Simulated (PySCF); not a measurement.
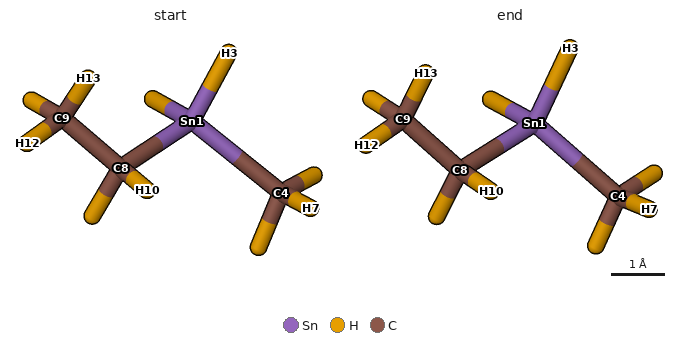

The structure of C3H10Sn before (left) and after (right) a relaxation, at one scale.

A stick model, seen at a tilt.

The start comes from GFN2-xTB. Its atoms were then displaced at random by about 0.03 Å.

Theory: PBE0-D3(BJ)/def2-SVP geometry optimisation, gas phase in PySCF. 

Q: Describe what moved and what it gained.

A: The largest move after the best rigid fit is that of an H atom, 0.12 Å. Largest moves by element: H 0.12 Å, C 0.09 Å, Sn 0.08 Å. Some distances before and after: H–Sn 1.581 → 1.723 Å, C–H 1.192 → 1.099 Å, C–H 1.009 → 1.099 Å, C–Sn 2.229 → 2.154 Å. Bond angles that change, for instance: H–C–H 116.5° → 107.0°, C–C–H 104.3° → 111.9°, Sn–C–H 115.8° → 110.3°. The energy falls by 21.5 kcal/mol in 5 geometry steps. The run took 99 s on 1 thread of AMD EPYC, with other jobs on the host.
